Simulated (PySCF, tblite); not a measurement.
**C₄H₉BrSi: geometry, infrared bands and NMR shifts**

What infrared bands and NMR shifts should C₄H₉BrSi (`CC1(Br)C[SiH2]C1`) show?

Computed with tblite 0.8.0 and PySCF 2.14.0, with density-fitted response routines of our own, on a single molecule in the gas phase. Atoms count from 0, in the outputs and in this text.

## 1. The molecule as given

15 atoms, charge 0, multiplicity 1; geometry from: force field or distance geometry start.

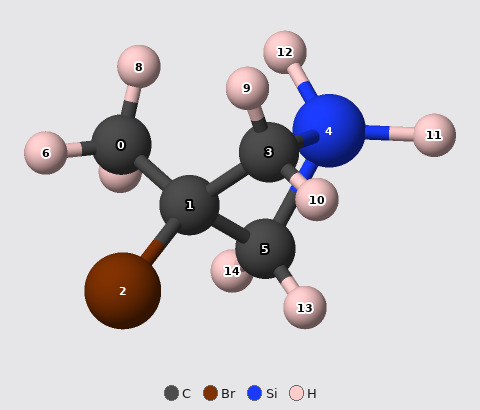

As it starts; carbon dark grey, bromine brown, silicon blue, hydrogen pink, atoms numbered.

## 2. Relaxing the molecule with GFN2-xTB

Job settings and geometry (Å):

```
{"job": {"kind": "relax", "xc": "GFN2-xTB", "basis": "xTB"}, "charge": 0, "multiplicity": 1}
C      1.347900     0.841000     0.134400
C      0.324700     0.121100    -0.718400
Br     0.748500     0.187900    -2.570200
C     -1.118600     0.453700    -0.468000
Si    -1.017500    -0.452100     1.162600
C      0.067100    -1.245400    -0.119500
H      2.039400     1.429700    -0.520300
H      1.990700     0.105100     0.672600
H      0.873100     1.564600     0.828900
H     -1.367200     1.516400    -0.424500
H     -1.841800    -0.085600    -1.133400
H     -2.221100    -1.188900     1.520200
H     -0.369200     0.333000     2.198200
H     -0.477300    -1.890100    -0.849700
H      1.017000    -1.682400     0.265300
```

On the command line:

```
OMP_NUM_THREADS=1 python probes_run.py task.json out
```

The driver reads the jobs from task.json and runs them one after another.

What it wrote:

```text
step      E/eV     max force
  0    -514.58953    3.221
  1    -514.88090    1.244
  2    -515.01177    1.122
  3    -515.14156    0.727
  4    -515.19156    0.466
  5    -515.21945    0.392
  6    -515.24422    0.356
  7    -515.26608    0.393
  8    -515.28280    0.356
  9    -515.29790    0.357
 10    -515.31489    0.352
 11    -515.33523    0.479
 12    -515.35501    0.438
 13    -515.36896    0.280
 14    -515.37827    0.235
 15    -515.38726    0.260
 16    -515.39839    0.345
 17    -515.40924    0.316
 18    -515.41750    0.236
 19    -515.42345    0.183
 20    -515.42893    0.233
 21    -515.43521    0.233
 22    -515.44154    0.211
 23    -515.44656    0.204
 24    -515.45054    0.183
 25    -515.45480    0.167
 26    -515.45990    0.225
 27    -515.46589    0.233
 28    -515.47183    0.170
 29    -515.47671    0.185
 30    -515.48106    0.159
 31    -515.48573    0.177
 32    -515.49123    0.169
 33    -515.49838    0.234
 34    -515.50747    0.316
 35    -515.51781    0.331
 36    -515.52813    0.261
 37    -515.53698    0.205
 38    -515.54446    0.211
 39    -515.54121    0.480
 40    -515.55711    0.275
 41    -515.56225    0.214
 42    -515.57101    0.233
 43    -515.57370    0.185
 44    -515.57679    0.157
 45    -515.58340    0.135
 46    -515.58692    0.152
 47    -515.58987    0.142
 48    -515.59230    0.213
 49    -515.59452    0.123
 50    -515.59620    0.101
 51    -515.59812    0.096
 52    -515.59948    0.092
 53    -515.60070    0.088
 54    -515.60156    0.072
 55    -515.60243    0.101
 56    -515.60339    0.107
 57    -515.60429    0.074
 58    -515.60493    0.065
 59    -515.60541    0.066
 60    -515.60589    0.061
 61    -515.60644    0.072
 62    -515.60697    0.059
 63    -515.60743    0.056
 64    -515.60796    0.056
 65    -515.60870    0.079
 66    -515.60958    0.088
 67    -515.61027    0.060
 68    -515.61073    0.043
 69    -515.61110    0.049
 70    -515.61159    0.062
 71    -515.61224    0.083
 72    -515.61291    0.084
 73    -515.61349    0.070
 74    -515.61403    0.061
 75    -515.61457    0.063
 76    -515.61501    0.060
 77    -515.61537    0.042
 78    -515.61562    0.038
 79    -515.61585    0.036
 80    -515.61606    0.030
 81    -515.61627    0.035
 82    -515.61642    0.031
 83    -515.61651    0.019
 84    -515.61656    0.019
 85    -515.61659    0.015
 86    -515.61663    0.014
 87    -515.61665    0.012
 88    -515.61667    0.011
 89    -515.61669    0.009
```

The steps of the relaxation: (not every step is listed)

```
step  energy from step 0 (eV)  largest force (eV/Å)
   0                   0.0000                3.2212
   1                  -0.2914                1.2436
   2                  -0.4222                1.1221
   3                  -0.5520                0.7271
   4                  -0.6020                0.4660
   5                  -0.6299                0.3915
   6                  -0.6547                0.3558
   7                  -0.6766                0.3931
   8                  -0.6933                0.3563
  15                  -0.7977                0.2599
  22                  -0.8520                0.2108
  29                  -0.8872                0.1847
  36                  -0.9386                0.2615
  43                  -0.9842                0.1852
  50                  -1.0067                0.1007
  57                  -1.0148                0.0736
  64                  -1.0184                0.0563
  71                  -1.0227                0.0833
  78                  -1.0261                0.0381
  84                  -1.0270                0.0187
  85                  -1.0271                0.0150
  86                  -1.0271                0.0137
  87                  -1.0271                0.0124
  88                  -1.0271                0.0107
  89                  -1.0272                0.0085
```

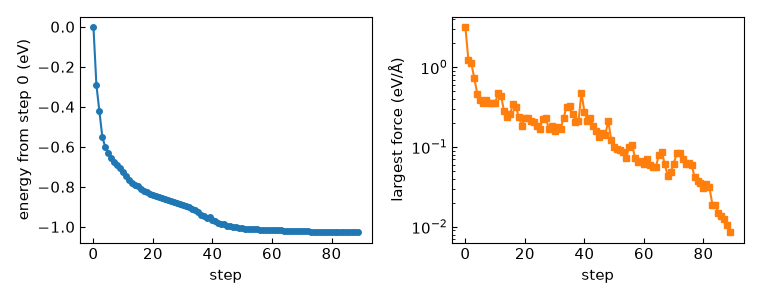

Energy and largest force along the relaxation.

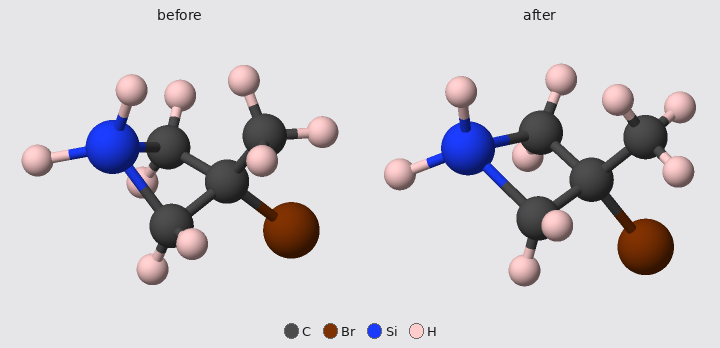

Before and after, at one scale.

Close pairs (by a distance rule), those that changed most:

```
  bond  before (Å)  after (Å)  change (Å)
C1–Br2       1.901      2.004      +0.103
Si4–C5       1.857      1.915      +0.057
C3–Si4       1.868      1.915      +0.046
C3–H10       1.121      1.089      -0.032
 C1–C3       1.502      1.533      +0.031
 C0–H6       1.120      1.089      -0.030
C5–H13       1.116      1.089      -0.027
 C0–H7       1.116      1.089      -0.026
```

The next job starts from the end point, and lists it.

## 3. Vibrational analysis with GFN2-xTB

Job settings and geometry (Å):

```
{"job": {"kind": "ir", "xc": "GFN2-xTB", "basis": "xTB"}, "charge": 0, "multiplicity": 1}
C      1.441721     0.909755    -0.119060
C      0.309749     0.041922    -0.625405
Br     0.622048    -0.259150    -2.581824
C     -1.069373     0.650249    -0.347512
Si    -1.317633    -0.571504     1.105436
C      0.184505    -1.274772     0.149160
H      1.460682     1.865957    -0.640149
H      2.402386     0.418964    -0.268538
H      1.305735     1.094786     0.946215
H     -1.043907     1.723543    -0.170632
H     -1.766363     0.470174    -1.163976
H     -2.533816    -1.375611     1.097249
H     -1.002171    -0.021914     2.422552
H     -0.092386    -2.104666    -0.498941
H      1.094411    -1.559743     0.673513
```

What it wrote:

```text
mode    cm-1     km/mol
  1      81.5      1.26
  2     233.4      0.37
  3     250.4      1.47
  4     263.6      0.01
  5     275.6      2.40
  6     373.7      0.02
  7     399.7      1.80
  8     446.9     34.37
  9     451.8      0.75
 10     589.3      8.58
 11     607.2    133.26
 12     693.7     11.84
 13     713.7     78.85
 14     758.8    223.57
 15     775.5    106.43
 16     792.8    125.93
 17     882.9     19.58
 18     966.4      3.80
 19     995.6     28.76
 20    1051.5      1.57
 21    1100.0     13.48
 22    1165.2     22.85
 23    1196.6     37.36
 24    1196.8     46.08
 25    1249.7      9.67
 26    1410.2     17.98
 27    1459.8     10.49
 28    1466.9      4.52
 29    1487.3      1.01
 30    1495.1      1.49
 31    2281.1    334.96
 32    2311.2    299.83
 33    2998.7      9.92
 34    3001.7     23.96
 35    3009.2     44.67
 36    3010.0     10.12
 37    3012.6      4.34
 38    3019.7     20.95
 39    3025.3     16.75
```

The strongest bands and the atoms that carry them (share of the mass-weighted mode):

```
cm⁻¹  km/mol                                 atoms
 607   133.3                    H11 44 %, H12 43 %
 714    78.8            Si4 29 %, C5 26 %, C3 26 %
 759   223.6                    H12 43 %, H11 22 %
 776   106.4  H11 22 %, C5 11 %, C3 11 %, H14 10 %
 793   125.9   C3 21 %, C5 21 %, Si4 16 %, C1 12 %
1197    46.1  H13 31 %, C1 18 %, H14 18 %, C5 13 %
2281   335.0                              H12 97 %
2311   299.8                              H11 97 %
```

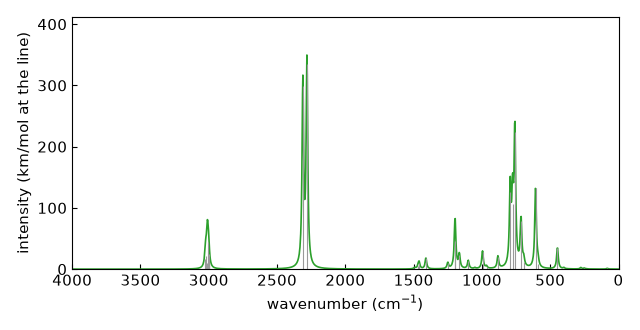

The infrared spectrum from these modes, unscaled. Lines are broadened to a width of 14 cm⁻¹ (Lorentzian).

## 4. NMR shieldings: PBE0/pcSseg-1

The job, as its differences from that of step 3:

```diff
@@ -1,2 +1,2 @@
-{"job": {"kind": "ir", "xc": "GFN2-xTB", "basis": "xTB"}, "charge": 0, "multiplicity": 1}
+{"job": {"kind": "nmr", "xc": "PBE0", "basis": "pcSseg-1"}, "charge": 0, "multiplicity": 1}
 C      1.441721     0.909755    -0.119060
```

With the program's defaults for keys left out, this is: GIAO PBE0/pcSseg-1 NMR shielding, non-relativistic, gas phase.

What it wrote:

```text
coarse grid: 56712 points
cycle   1  E = -3020.5033801589  dE = -6.898e-01  |g| = 7.803e-01  |ddm| = 3.484e+00
cycle   2  E = -3020.4958926598  dE =  7.487e-03  |g| = 5.563e-01  |ddm| = 7.744e-01
cycle   3  E = -3020.5509585871  dE = -5.507e-02  |g| = 1.626e-01  |ddm| = 5.370e-01
cycle   4  E = -3020.5573756284  dE = -6.417e-03  |g| = 3.702e-02  |ddm| = 1.733e-01
cycle   5  E = -3020.5576668822  dE = -2.913e-04  |g| = 1.550e-02  |ddm| = 4.967e-02
cycle   6  E = -3020.5577200489  dE = -5.317e-05  |g| = 1.972e-03  |ddm| = 1.444e-02
cycle   7  E = -3020.5577208189  dE = -7.700e-07  |g| = 8.148e-04  |ddm| = 2.605e-03
final grid: 118184 points
cycle   8  E = -3020.5577278615  dE =  9.256e-08  |g| = 1.089e-03  |ddm| = 2.470e-03
cycle   9  E = -3020.5577274972  dE =  3.643e-07  |g| = 1.617e-03  |ddm| = 2.566e-03
cycle  10  E = -3020.5577281633  dE = -6.661e-07  |g| = 1.753e-04  |ddm| = 1.605e-03
cycle  11  E = -3020.5577281705  dE = -7.125e-09  |g| = 1.379e-05  |ddm| = 1.675e-04
cycle  12  E = -3020.5577281705  dE = -4.638e-11  |g| = 3.535e-06  |ddm| = 1.683e-05
converged SCF energy = -3020.5577281705

GIAO shielding tensors (ppm)
atom      isotropic    diamagn.    paramagn.     s11        s22        s33       span
  0 C      147.617     246.173     -98.556    130.417    136.611    175.823     45.407
  1 C      108.195     246.605    -138.410     77.568     90.216    156.801     79.233
  2 Br    1697.079    3123.165   -1426.085   1032.247   1144.129   2914.862   1882.615
  3 C      151.153     251.235    -100.082    122.076    133.639    197.743     75.667
  4 Si     403.981     879.220    -475.240    355.155    420.545    436.241     81.086
  5 C      151.067     251.226    -100.159    121.961    133.678    197.563     75.602
  6 H       29.665      29.662       0.003     25.847     28.053     35.094      9.247
  7 H       29.665      29.665       0.001     25.843     28.058     35.096      9.254
  8 H       29.921      30.404      -0.483     25.720     28.357     35.686      9.966
  9 H       29.624      30.978      -1.355     26.427     27.344     35.101      8.674
 10 H       28.906      30.718      -1.812     24.467     29.110     33.140      8.674
 11 H       27.041      28.683      -1.641     23.624     24.876     32.623      8.999
 12 H       27.293      28.881      -1.588     23.881     25.566     32.432      8.551
 13 H       28.905      30.724      -1.819     24.473     29.100     33.141      8.668
 14 H       29.620      30.977      -1.357     26.431     27.337     35.091      8.659
```

Run time: 52 s. Hardware: 1 thread of Arm Neoverse N1, shared host; peak memory 0.76 GiB.

Shifts follow as δ = σ(reference) − σ, with reference shieldings (ppm) from runs at the same level and on the same kind of geometry: 1H TMS 31.72, 13C TMS 186.9, 29Si TMS 349.2, 79Br HBr 2622. The references are single molecules in the gas phase. Atoms listed in one row are averaged.

```
     atoms                                                environment  σ (ppm)  δ (ppm)  δ scaled to CDCl3
        C1                  fully substituted sp3 carbon bonded to Br    108.2     78.7               60.1
        C0                                              methyl carbon    147.6     39.3               36.4
    C3, C5                                       sp3 CH2 bonded to Si    151.1     35.8               33.0
       H11  hydrogen on a silicon bonded to 2 C, in a 4-membered ring    27.04     4.68                  –
       H12  hydrogen on a silicon bonded to 2 C, in a 4-membered ring    27.29     4.42                  –
  H10, H13                        hydrogen on an sp3 CH2 bonded to Si    28.91     2.81               2.76
   H9, H14                        hydrogen on an sp3 CH2 bonded to Si    29.62     2.10               2.08
H6, H7, H8                                hydrogen on a methyl carbon    29.75     1.97               1.96
       Br2                                        bromine bonded to C     1697      925                  –
       Si4           silicon bonded to 2 C, 2 H, in a 4-membered ring    404.0    -54.8                  –
```

The scaled column applies a straight-line fit of computed shieldings to shifts measured in CDCl3, with any fitted terms for Cl, Br or S neighbours (root-mean-square error 0.16 ppm for H, 1.9 ppm for C).

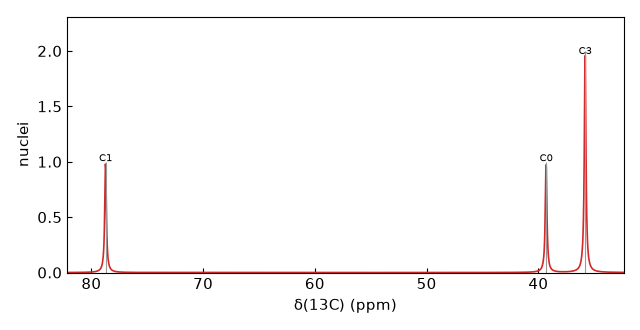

13C lines at the computed shifts, without couplings. Lines are broadened to a width of 0.17 ppm (Lorentzian).

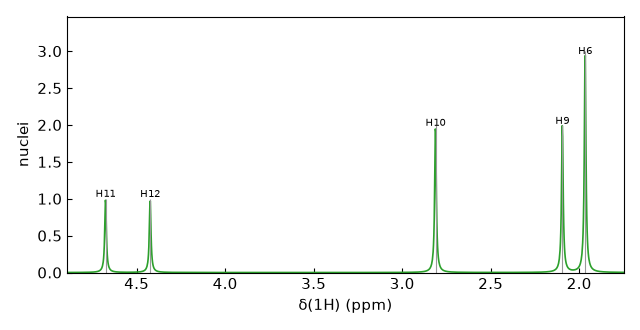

1H lines at the computed shifts, without couplings. Lines are broadened to a width of 0.01 ppm (Lorentzian).

The run also stored atomic charges by several schemes (e):

```
 atoms  Mulliken    IAO  Hirshfeld  ESP fit
    C0     -0.11  -0.41      -0.12    -0.72
    C1     -0.50   0.04       0.05     0.24
   Br2     -0.13  -0.14      -0.08    -0.16
C3, C5     -0.34  -0.54      -0.17    -0.46
   Si4      0.60   0.73       0.35     0.51
```

IAO charges:

C0 -0.41; C1 0.04; Br2 -0.14; C3 -0.54; Si4 0.73; C5 -0.54; H6 0.15; H7 0.15; H8 0.14; H9 0.15; H10 0.17; H11 -0.11; H12 -0.12; H13 0.17; H14 0.15

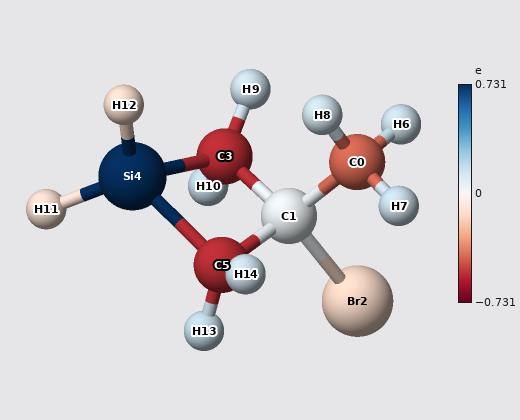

IAO charges, as colours on the atoms.

Mayer bond orders: C0–C1 1.00, C1–Br2 0.99, C1–C3 0.93, C3–Si4 0.92, Si4–C5 0.92, C5–C1 0.93.

Ring of atoms C1, C3, Si4, C5: NICS(0) -0.8, NICS(1) -1.2, NICS(1)zz 3.9 ppm (means of both faces; NICS(1) differs between them: -2.4 and 0.1).

The two faces differ (NICS(1)zz 7.0 and 0.8 ppm).

The fields below are evaluated on a grid from the run's orbitals.

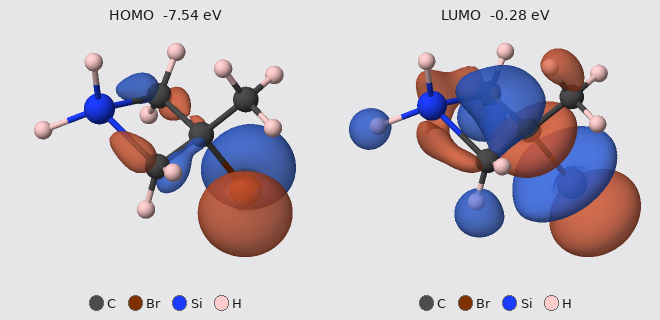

Frontier orbitals at PBE0/pcSseg-1; each surface holds 70 % of the orbital's density, blue and red mark the sign.

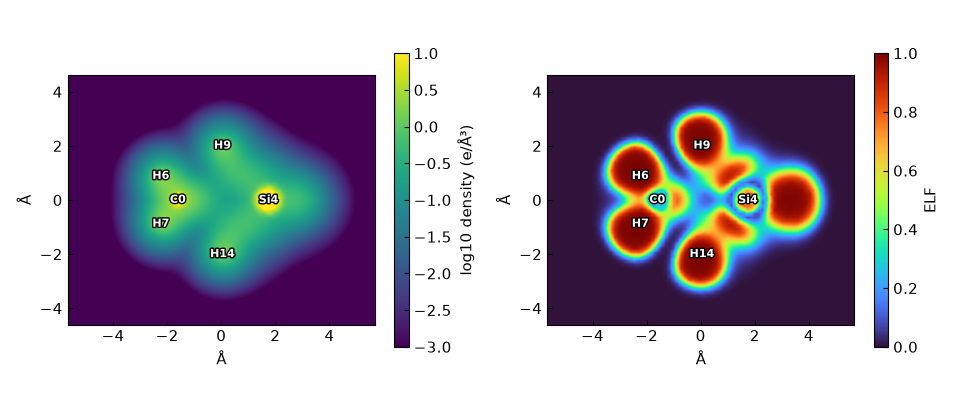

Density (left) and ELF (right) in a plane through or near 6 of the atoms.

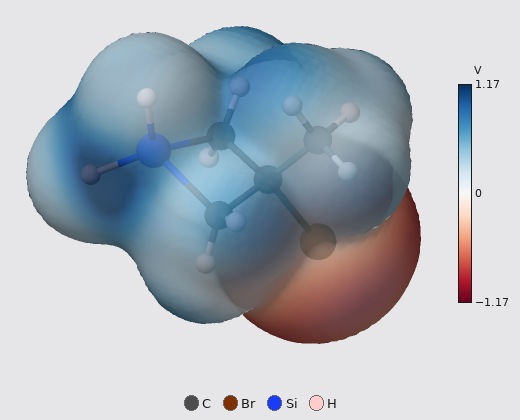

Electrostatic potential on the surface of density 0.002 e/bohr³; red is low, blue high. It runs from -0.85 V near Br2 to 1.17 V near Si4.

## 5. Outcome

```
                                                               quantity                             value
                              strongest single infrared mode (GFN2-xTB)             2281 cm⁻¹, 335 km/mol
                                           zero-point energy (GFN2-xTB)                     72.2 kcal/mol
13C shifts against TMS (PBE0/pcSseg-1, means over atoms taken as alike)              78.7, 39.3, 35.8 ppm
 1H shifts against TMS (PBE0/pcSseg-1, means over atoms taken as alike)  4.68, 4.42, 2.81, 2.10, 1.97 ppm
                                79Br shifts against HBr (PBE0/pcSseg-1)                           925 ppm
                                29Si shifts against TMS (PBE0/pcSseg-1)                         -54.8 ppm
                                  surface potential, least and greatest                -0.85 V and 1.17 V
```

What this shows: Over 89 steps the energy fell by 1.027 eV; of the close pairs, C1–Br2 changed most, 1.901 to 2.004 Å. No mode is imaginary among the 39: a minimum at this level. The strongest single mode, at 2281 cm⁻¹, moves mainly H12. GFN2-xTB is a fitted tight-binding method: band positions and strengths are rough. Its intensities can rank the bands wrongly. C1 stands next to heavy halogen, whose spin-orbit shielding this run leaves out, so the computed shift lies too far downfield, most of all for carbon beside Br or I. At PBE0/pcSseg-1: The widest tensor belongs to Br2: span 1883 ppm, with a paramagnetic part of -1426 ppm. Spin-orbit coupling is left out, which matters for shieldings and couplings at and beside the heavy atoms.
